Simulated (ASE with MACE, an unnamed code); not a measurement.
# Adsorption of WF6 on Mo(110): energy and structure

How much energy does the adsorption of WF6 on Mo(110) release or cost, and how far does that hang on the level of theory?

Calculated with the unnamed code: Kohn-Sham DFT, PBE+D3(BJ), PAW (set soft_2), plane waves; cutoff 420 eV, fermi-dirac smearing of 0.1 eV (for the slabs). Every cell is relaxed with this functional, then solved at fixed geometry with r2SCAN+D4 and PBE+D3(BJ) on a denser mesh. Cutoffs: 420 eV for PBE+D3(BJ); 500 eV for r2SCAN+D4.

**The cells**

The cell holds 36 atoms: 36 Mo. Cell: a = 9.480 Å, b = 8.210 Å, c = 22.703 Å, α = 90.0°, β = 90.0°, γ = 54.7°. It derives from Mo (Mo(110)). The starting structure: Bcc Mo(110), 3 x 3 cells, four layers (lattice constants typed as starting values near PBE's), about 15 Å of vacuum, lower atoms held. Vacuum lies along c. 18 atoms are held.

- WF6 on Mo(110): one whole molecule of WF6 lowered over a top site, eased by MACE.

Molecules sit alone in boxes of 14 to 15 Å, at Γ at every level, with a smearing of 0.01 eV.

The input of the single point on the relaxed bare surface:

```yaml
crystal:
  lattice:
    - [9.48, 0.0, 0.0]
    - [4.74, 6.70337, 0.0]
    - [0.0, 0.0, 22.70337]
  atoms:
    - { symbol: Mo, position: [0.83333, 0.33333, 0.04405] }
    - { symbol: Mo, position: [0.16667, 0.33333, 0.04405] }
    - { symbol: Mo, position: [0.5, 0.33333, 0.04405] }
    - { symbol: Mo, position: [0.83333, 0.66667, 0.04405] }
    [... 30 atom lines left out ...]
    - { symbol: Mo, position: [0.33333, 0.66667, 0.33268] }
    - { symbol: Mo, position: [0.66667, 0.66667, 0.33268] }
kpoints:
  mp_grid: { grid: [3, 3, 1] }
hamiltonian:
  xc: pbe
  dispersion: d3bj
scf:
  occupations: { method: fermi_dirac, width: 0.1 }
output:
  forces: true
  populations: true
  dos:
    method: { smearing: { sigma: 0.08 } }
    de: 0.1
    projected:
      site_lists:
        Mo: [Mo]
        slab: [... 36 sites ...]
  eigenvalues: true
  write_density: true
  write_potential: true
  volumetric_format: npy
```

| cell | formula | k-mesh | relaxation steps | gain on relaxing (eV) | free energy, PBE+D3(BJ) (eV) | time of its runs on this page |
| --- | --- | --- | --- | --- | --- | --- |
| Mo(110) | Mo36 | 3×3×1 | 4 | 0.28 | -178413.523 | 16 s |
| WF6 on Mo(110) | Mo36WF6 | 3×3×1 | 21 | 1.36 | -193652.472 | 44 s |
| WF6 | WF6 | 1×1×1 | 4 | 0.11 | -15237.513 | 9.8 s |

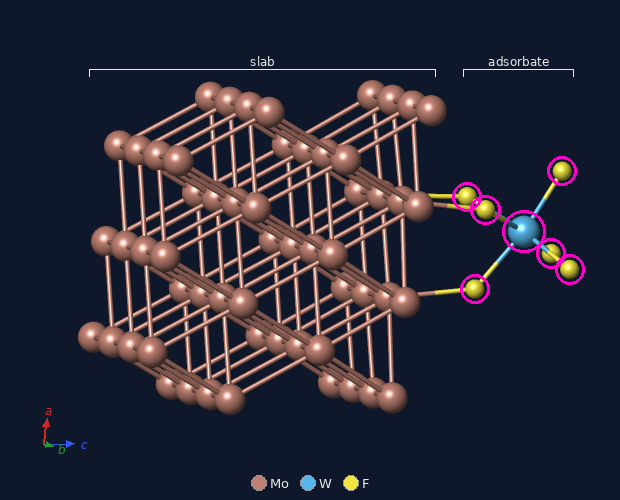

WF6 on Mo(110), relaxed; added atoms are ringed. Some periodic images of atoms are drawn too.

**Reaction energies**

Products less reactants, from the free energies above and their like at the other levels, in eV; negative values release energy:

```
           change  PBE+D3(BJ)  r2SCAN+D4  PBE+D3(BJ), denser mesh
adsorption of WF6       -1.44      -1.41                    -1.42
```

Worked for the first row at PBE+D3(BJ): (-193652.472) − (-178413.523) − (-15237.513) = -1.436 eV (from unrounded energies).

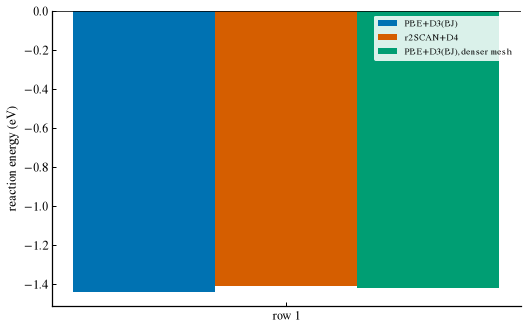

Reaction energies by row of the table and level of theory.

**What the relaxations did**

Bonds are pairs closer than 1.18 times the sum of covalent radii; a bond counts as made or broken only if it crosses from under that bound to over 1.3 times, or back. All concern the added atoms.

| cell | bonds to the surface at the end | nearest contact (Å) | made in DFT | broken in DFT | largest move (Å) |
| --- | --- | --- | --- | --- | --- |
| WF6 on Mo(110) | 3 F–Mo | F–Mo 2.24 | 3 F–Mo | none | 2.38 |

**Findings**

The change releases 1.44 eV at PBE+D3(BJ). The molecule stays whole and bonds to the surface (its most stretched bond, F–W, goes from 1.85 Å in the gas to 1.97 Å). At the same geometries the levels give -1.44 (PBE+D3(BJ)) to -1.41 eV (r2SCAN+D4) and the denser mesh moves it by +0.02 eV.

Limits: These are static energies with no barriers, zero-point energy or heat. Where a gas molecule is taken up, its entropy is lost, which at room temperature and above is worth several tenths of an eV to over 1 eV a molecule and isn't counted. All slabs, the starting one too, were first eased by a machine-learned potential, and one starting arrangement a cell was relaxed; others may lie lower. Only one face is changed, and the cells carry no dipole correction. Levels with D3 or D4 differ in the size of their dispersion terms as well as in the functional. Pairwise D3 takes no account of screening in a metal. In some runs the program notes that positions were snapped to a detected symmetry and the exchange-correlation potential is rough where the density is thin.

Wall times in the study that this comes from, which may hold more runs than are used here (Mo; Mo36WF6; WF6, 7 to 43 atoms), on shared hosts:

| program | run | level | k-mesh | cutoff | hardware | runs | wall time |
| --- | --- | --- | --- | --- | --- | --- | --- |
| unnamed code | SCF | PBE+D3(BJ) | 1×1×1 to 4×4×1 | 420 eV | 1 × NVIDIA H100 80GB HBM3 with 5 threads of AMD EPYC 7R13 (Zen 3) | 4 | 1.5 to 4.5 s each |
| unnamed code | relaxation of atoms | PBE+D3(BJ) | 1×1×1 to 3×3×1 | 420 eV | 1 × NVIDIA H100 80GB HBM3 with 5 threads of AMD EPYC 7R13 (Zen 3) | 3 | 2.9 to 30 s each |
| unnamed code | SCF and DOS | PBE+D3(BJ) | 1×1×1 to 3×3×1 | 420 eV | 1 × NVIDIA H100 80GB HBM3 with 5 threads of AMD EPYC 7R13 (Zen 3) | 3 | 2.8 to 4.4 s each |
| unnamed code | SCF | r2SCAN+D4 | 1×1×1 to 3×3×1 | 500 eV | 1 × NVIDIA H100 80GB HBM3 with 5 threads of AMD EPYC 7R13 (Zen 3) | 3 | 2.6 to 5.3 s each |

[Logs are printed without paths, hosts, clocks, repeated set-up lines and the standing remarks that a program may print on its own settings, such as how far it seeks lower states.]

[Hosts, paths, dates, database ids (printed as entryN), source tags and the programs' standing remarks are cut or masked in the printed files.]
